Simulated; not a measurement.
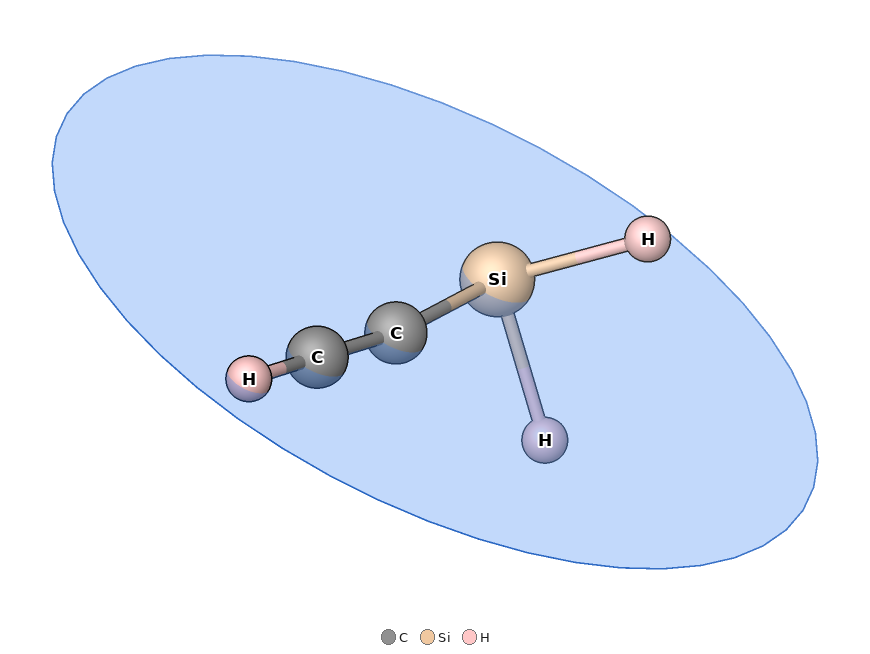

All proper rotation axes (lines) and mirror planes (discs) of the structure are drawn in. Depth is shown by fading: the farther an atom, the more it takes the colour of the background. Charge −1, singlet. The computed structure is the end point of a PBE0-D4/def2-TZVPD optimisation. No frequency run is at hand to confirm it as a minimum.

**Name the symmetry elements and the point group.**

It has 1 mirror plane. Point group Cs. The group has 2 operations. The geometry is achiral, and symmetry allows a dipole moment.

The PBE0-D4/def2-TZVPD run behind this (6 atoms in its input) took 12 s (wall time) on 2 threads of AMD EPYC 9R14. The host was shared, and the program was a development build.
